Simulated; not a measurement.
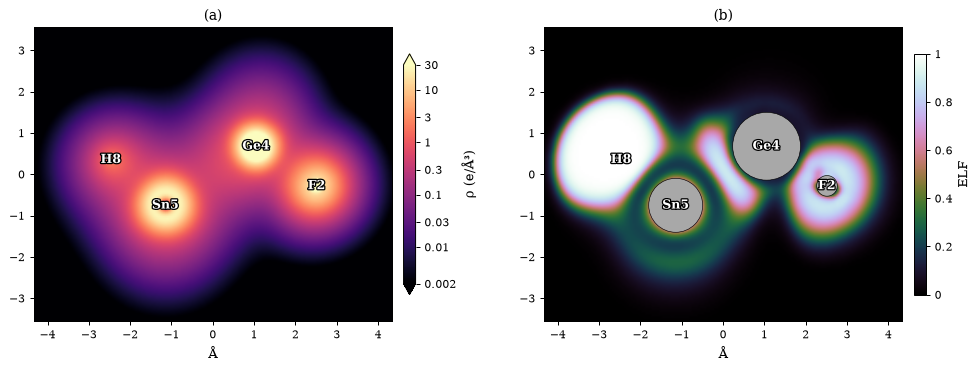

Figure. F$_{3}$GeH$_{3}$Sn (SMILES [F][Ge]([F])([F])[SnH3]). (a) electron density; (b) ELF on the plane of atoms Ge4, Sn5 and H8. Grey discs cover the atomic cores in the ELF map.

Geometry: PBE-D3(BJ)/def2-SVP; core potentials replace the inner electrons of Sn.

Computed with an electronic-structure code, isolated molecule in a Gaussian basis; Kohn-Sham density functional theory, functional PBE0.

```xyz
8

F    -2.2939   -1.1744   -1.3645
F    -1.3500    1.4068   -1.7330
F    -0.2836   -0.6836   -3.2103
Ge   -0.8255   -0.2561   -1.6039
Sn    0.9804   -0.6503    0.2575
H     2.3355    0.3287   -0.1414
H     0.2725   -0.1827    1.7522
H     1.3719   -2.3237    0.2321
```

> Interpret the plot.

The section cuts through F, Ge, Sn and H sites.
Ge–F (1.75 Å): ρ at the midpoint is about 0.97 e/Å³; the ELF peaks at about 0.80 in the valence shell of F, 0.5 Å from its nucleus, and is about 0.25 at the midpoint.
Sn–Ge (2.62 Å): ρ at the midpoint is about 0.48 e/Å³; the ELF peaks at about 0.90 between the atoms; a covalent bond.
Sn–H (1.72 Å): ρ is about 1.2 e/Å³ halfway; the ELF climbs to about 1 towards the hydrogen.
The ELF also peaks beside F2, away from the bonds: lone-pair regions.

The run behind this (8 atoms in its input) took 15 s on 2 threads of Intel Xeon Platinum 8259CL (Skylake/Cascade Lake). Launch command: `dft run input.yaml --threads 2 --pin off --max-ram 4350MiB --events-out events.jsonl --progress --plain --runs-dir runs`. The host was shared, and the program was a development build.
